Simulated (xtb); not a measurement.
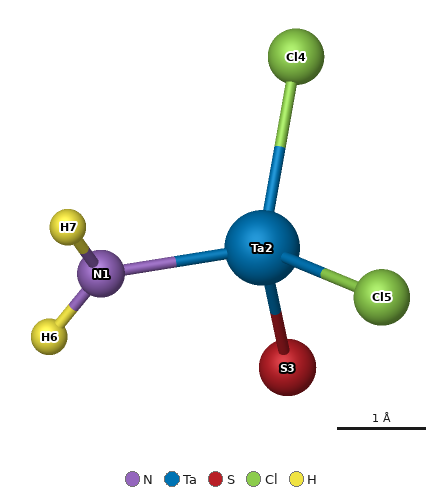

The input geometry (ball-and-stick view, seen at a tilt; atoms are numbered from 1 in the order of the input). Sticks mark near contacts. Bond lengths as drawn: Cl–Ta 2.22 to 2.30 Å, H–N 1.02 to 1.13 Å, N–Ta 1.91 Å and S–Ta 2.27 Å.

**Geometry relaxation of TaNH2SCl2 (part 1 of 3)**

System: TaNH2SCl2, SMILES [NH2][Ta](=[S])([Cl])[Cl].
Method: GFN2-xTB (xtb 6.7.1).

**What the program printed**
```
* xtb version 6.7.1
   ID    Z sym.   atoms
    1    7 n      1
    2   73 ta     2
    3   16 s      3
    4   17 cl     4, 5
    5    1 h      6, 7

           -------------------------------------------------
          |                Calculation Setup                |
           -------------------------------------------------

          program call               : xtb mol.coord --ohess loose --input xcontrol --parallel 1
          coordinate file            : mol.coord
          omp threads                :                     1

           -------------------------------------------------
          |                 G F N 2 - x T B                 |
           -------------------------------------------------

      * Hamiltonian:
        H0-scaling (s, p, d)           1.850000    2.230000    2.230000
        zeta-weighting                 0.500000
      * Dispersion:
        s8                             2.700000
        a1                             0.520000
        a2                             5.000000
        s9                             5.000000
      * Repulsion:
        kExp                           1.500000    1.000000
        rExp                           1.000000
      * Coulomb:
        alpha                          2.000000
        third order                    shell-resolved
        anisotropic                    true
        a3                             3.000000
        a5                             4.000000
        cn-shift                       1.200000
        cn-exp                         4.000000
        max-rad                        5.000000

          ...................................................
          :                      SETUP                      :
          :.................................................:
          :  # basis functions                  46          :
          :  # atomic orbitals                  42          :
          :  # shells                           16          :
          :  # electrons                        32          :
          :  max. iterations                   250          :
          :  Hamiltonian                  GFN2-xTB          :
          :  restarted?                      false          :
          :  GBSA solvation                  false          :
          :  PC potential                    false          :
          :  electronic temp.          300.0000000     K    :
          :  accuracy                    1.0000000          :
          :  -> integral cutoff          0.2500000E+02      :
          :  -> integral neglect         0.1000000E-07      :
          :  -> SCF convergence          0.1000000E-05 Eh   :
          :  -> wf. convergence          0.1000000E-03 e    :
          :  Broyden damping             0.4000000          :
          :  net charge                          0          :
          :  unpaired electrons                  0          :
          ...................................................

 iter      E             dE          RMSdq      gap      omega  full diag
   1    -17.5056065 -0.175056E+02  0.167E+01    1.20       0.0  T
   2    -17.6933511 -0.187745E+00  0.190E+01    4.43       1.0  T
   3    -18.3304258 -0.637075E+00  0.968E+00    2.37       1.0  T
   4    -18.3405633 -0.101375E-01  0.913E+00    2.35       1.0  T
   5    -18.4189774 -0.784141E-01  0.465E+00    2.04       1.0  T
   6    -18.4149809  0.399649E-02  0.418E+00    2.30       1.0  T
   7    -18.4277405 -0.127596E-01  0.190E+00    2.12       1.0  T
   8    -18.4281450 -0.404445E-03  0.134E+00    1.95       1.0  T
   9    -18.4301737 -0.202873E-02  0.244E-01    2.04       1.0  T
  10    -18.4300684  0.105290E-03  0.340E-01    2.07       1.0  T
  11    -18.4302579 -0.189498E-03  0.144E-01    2.06       1.0  T
  12    -18.4302678 -0.991205E-05  0.742E-02    2.06       1.0  T
  13    -18.4302761 -0.825827E-05  0.370E-02    2.06       1.0  T
  14    -18.4302777 -0.164258E-05  0.118E-02    2.06       3.2  T
  15    -18.4302780 -0.210802E-06  0.634E-03    2.06       6.0  T
  16    -18.4302779  0.164847E-07  0.728E-03    2.06       5.2  T
  17    -18.4302780 -0.732116E-07  0.246E-03    2.06      15.4  T
  18    -18.4302780 -0.962692E-08  0.274E-04    2.06     138.0  T
  19    -18.4302780 -0.494431E-10  0.289E-04    2.06     130.6  T

   *** convergence criteria satisfied after 19 iterations ***

         #    Occupation            Energy/Eh            Energy/eV
      -------------------------------------------------------------
         1        2.0000           -1.1138558             -30.3096
       ...           ...                  ...                  ...
        10        2.0000           -0.4602362             -12.5237
        11        2.0000           -0.4571215             -12.4389
        12        2.0000           -0.4542229             -12.3600
        13        2.0000           -0.4392507             -11.9526
        14        2.0000           -0.4131048             -11.2412
        15        2.0000           -0.3953014             -10.7567
        16        2.0000           -0.3912066             -10.6453 (HOMO)
        17                         -0.3154774              -8.5846 (LUMO)
        18                         -0.3054345              -8.3113
        19                         -0.2715343              -7.3888
        20                         -0.2541512              -6.9158
        21                         -0.2395444              -6.5183
       ...                                ...                  ...
        42                          1.2193405              33.1799
      -------------------------------------------------------------
                  HL-Gap            0.0757293 Eh            2.0607 eV
             Fermi-level           -0.3533420 Eh           -9.6149 eV

 SCC (total)                   0 d,  0 h,  0 min,  0.027 sec
 SCC setup                      ...        0 min,  0.000 sec (  0.585%)
 Dispersion                     ...        0 min,  0.000 sec (  0.186%)
 classical contributions        ...        0 min,  0.000 sec (  0.076%)
 integral evaluation            ...        0 min,  0.003 sec ( 12.301%)
 iterations                     ...        0 min,  0.017 sec ( 60.639%)
 molecular gradient             ...        0 min,  0.007 sec ( 25.227%)
 printout                       ...        0 min,  0.000 sec (  0.886%)

         :::::::::::::::::::::::::::::::::::::::::::::::::::::
         ::                     SUMMARY                     ::
         :::::::::::::::::::::::::::::::::::::::::::::::::::::
         :: total energy             -18.375848912076 Eh    ::
         :: gradient norm              0.085596535557 Eh/a0 ::
         :: HOMO-LUMO gap              2.060697864200 eV    ::
         ::.................................................::
         :: SCC energy               -18.430266283170 Eh    ::
         :: -> isotropic ES            0.041383399412 Eh    ::
         :: -> anisotropic ES         -0.003145175944 Eh    ::
         :: -> anisotropic XC         -0.001195343897 Eh    ::
         :: -> dispersion             -0.006785944938 Eh    ::
         :: repulsion energy           0.054417371094 Eh    ::
         :: add. restraining           0.000000000000 Eh    ::
         :: total charge              -0.000000000000 e     ::
         :::::::::::::::::::::::::::::::::::::::::::::::::::::

      -----------------------------------------------------------
     |                   =====================                   |
     |                        A N C O P T                        |
     |                   =====================                   |
     |               Approximate Normal Coordinate               |
     |                Rational Function Optimizer                |
      -----------------------------------------------------------
      -----------------------------------------------------------
     |                   =====================                   |
     |                        A N C O P T                        |
     |                   =====================                   |
     |               Approximate Normal Coordinate               |
     |                Rational Function Optimizer                |
      -----------------------------------------------------------

          ...................................................
          :                      SETUP                      :
          :.................................................:
          :   optimization level             loose          :
          :   max. optcycles                   200          :
          :   ANC micro-cycles                  20          :
          :   degrees of freedom                15          :
          :.................................................:
          :   RF solver                   davidson          :
          :   write xtbopt.log                true          :
          :   linear?                        false          :
          :   energy convergence         0.5000000E-04 Eh   :
          :   grad. convergence          0.4000000E-02 Eh/α :
          :   maxmium RF displ.          1.0000000          :
          :   Hlow (freq-cutoff)         0.1000000E-01      :
          :   Hmax (freq-cutoff)         5.0000000          :
          :   S6 in model hess.         20.0000000          :
          ...................................................

generating ANC from exact Hessian ...
Using Lindh-Hessian (1995)
 Shifting diagonal of input Hessian by    9.0842594764290047E-003
 Lowest  eigenvalues of input Hessian
    0.000000    0.000000    0.000000    0.000000    0.000000    0.000000
    0.010000    0.010279    0.010537    0.011108    0.011528    0.011612
    0.019512    0.055775    0.071391    0.147073    0.153791    0.181927
 Highest eigenvalues
    0.147073    0.153791    0.181927    0.372939    0.905105    1.243605

........................................................................
.............................. CYCLE    1 ..............................
........................................................................

 iter      E             dE          RMSdq      gap      omega  full diag
   1    -18.4302780 -0.184303E+02  0.158E-04    2.06       0.0  T
   2    -18.4302780 -0.168576E-10  0.113E-04    2.06     333.7  T
   3    -18.4302780 -0.765965E-11  0.658E-05    2.06     574.1  T
     SCC iter.                  ...        0 min,  0.003 sec
     gradient                   ...        0 min,  0.006 sec
 * total energy  :   -18.3758489 Eh     change       -0.1041514E-09 Eh
   gradient norm :     0.0855963 Eh/α   predicted     0.0000000E+00 (-100.00%)
   displ. norm   :     0.3892029 α      lambda       -0.1933593E-01
   maximum displ.:     0.2296254 α      in ANC's #4, #11, #10, ...

........................................................................
.............................. CYCLE    2 ..............................
........................................................................

 iter      E             dE          RMSdq      gap      omega  full diag
   1    -18.4548817 -0.184549E+02  0.966E-01    2.33       0.0  T
   2    -18.4551365 -0.254779E-03  0.899E-01    2.31       1.0  T
   3    -18.4553704 -0.233868E-03  0.618E-01    2.35       1.0  T
   4    -18.4552119  0.158512E-03  0.606E-01    2.32       1.0  T
   5    -18.4554493 -0.237410E-03  0.142E-01    2.34       1.0  T
   6    -18.4554579 -0.866374E-05  0.584E-02    2.35       1.0  T
   7    -18.4554611 -0.319193E-05  0.382E-02    2.35       1.0  T
   8    -18.4554633 -0.220531E-05  0.207E-02    2.35       1.8  T
   9    -18.4554648 -0.149986E-05  0.697E-03    2.35       5.4  T
  10    -18.4554649 -0.114756E-06  0.293E-03    2.35      12.9  T
  11    -18.4554649 -0.121111E-07  0.192E-03    2.35      19.7  T
  12    -18.4554650 -0.101199E-07  0.112E-03    2.35      33.7  T
  13    -18.4554650 -0.403682E-08  0.374E-04    2.35     101.1  T
  14    -18.4554650 -0.229129E-09  0.248E-04    2.35     152.3  T
     SCC iter.                  ...        0 min,  0.011 sec
     gradient                   ...        0 min,  0.007 sec
 * total energy  :   -18.3872791 Eh     change       -0.1143021E-01 Eh
   gradient norm :     0.0471355 Eh/α   predicted    -0.1113246E-01 (  -2.60%)
   displ. norm   :     0.4345819 α      lambda       -0.1195347E-01
   maximum displ.:     0.3138574 α      in ANC's #4, #12, #9, ...

........................................................................
.............................. CYCLE    3 ..............................
........................................................................

 iter      E             dE          RMSdq      gap      omega  full diag
   1    -18.4572816 -0.184573E+02  0.146E+00    1.97       0.0  T
   2    -18.4573478 -0.661831E-04  0.644E-01    2.01       1.0  T
   3    -18.4569459  0.401878E-03  0.115E+00    1.92       1.0  T
   4    -18.4577612 -0.815236E-03  0.290E-01    1.96       1.0  T
   5    -18.4577704 -0.924001E-05  0.110E-01    1.96       1.0  T
   6    -18.4577654  0.505746E-05  0.130E-01    1.98       1.0  T
   7    -18.4577882 -0.228016E-04  0.332E-02    1.97       1.1  T
   8    -18.4577900 -0.185048E-05  0.123E-02    1.97       3.1  T
   9    -18.4577902 -0.228944E-06  0.940E-03    1.97       4.0  T
  10    -18.4577903 -0.363033E-07  0.241E-03    1.97      15.7  T
  11    -18.4577903 -0.669579E-08  0.108E-03    1.97      35.1  T
  12    -18.4577903 -0.952614E-09  0.896E-04    1.97      42.2  T
  13    -18.4577903 -0.102244E-08  0.356E-04    1.97     106.1  T
     SCC iter.                  ...        0 min,  0.010 sec
     gradient                   ...        0 min,  0.007 sec
 * total energy  :   -18.3880225 Eh     change       -0.7433457E-03 Eh
   gradient norm :     0.0603125 Eh/α   predicted    -0.7105517E-02 ( 855.88%)
   displ. norm   :     0.2632735 α      lambda       -0.7586606E-02
   maximum displ.:     0.1798172 α      in ANC's #4, #11, #6, ...

........................................................................
.............................. CYCLE    4 ..............................
........................................................................

 iter      E             dE          RMSdq      gap      omega  full diag
   1    -18.4547371 -0.184547E+02  0.777E-01    2.07       0.0  T
   2    -18.4541716  0.565527E-03  0.158E+00    2.20       1.0  T
   3    -18.4546937 -0.522088E-03  0.129E+00    2.19       1.0  T
   4    -18.4548993 -0.205648E-03  0.619E-01    2.19       1.0  T
   5    -18.4552590 -0.359663E-03  0.117E-01    2.15       1.0  T
   6    -18.4552689 -0.990790E-05  0.543E-02    2.16       1.0  T
   7    -18.4552715 -0.260954E-05  0.231E-02    2.15       1.6  T
   8    -18.4552720 -0.465663E-06  0.901E-03    2.15       4.2  T
   9    -18.4552721 -0.116543E-06  0.806E-03    2.15       4.7  T
  10    -18.4552721 -0.561309E-07  0.288E-03    2.15      13.1  T
  11    -18.4552721 -0.585964E-08  0.107E-03    2.15      35.4  T
  12    -18.4552721 -0.304124E-08  0.707E-04    2.15      53.5  T
  13    -18.4552721 -0.914262E-09  0.395E-04    2.15      95.7  T
     SCC iter.                  ...        0 min,  0.010 sec
     gradient                   ...        0 min,  0.006 sec
 * total energy  :   -18.3915224 Eh     change       -0.3499877E-02 Eh
   gradient norm :     0.0119608 Eh/α   predicted    -0.4056225E-02 (  15.90%)
   displ. norm   :     0.1773190 α      lambda       -0.1081389E-02
   maximum displ.:     0.1019997 α      in ANC's #7, #2, #9, ...
```

Timing: the xtb run behind this (7 atoms in its input) took 0.92 s on one thread of Intel Xeon at 2.5 GHz (Skylake/Cascade Lake). The command was `xtb mol.coord --ohess loose --input xcontrol --parallel 1 > xtb.out 2> xtb.err`. The host was shared with other jobs, which can slow a run.
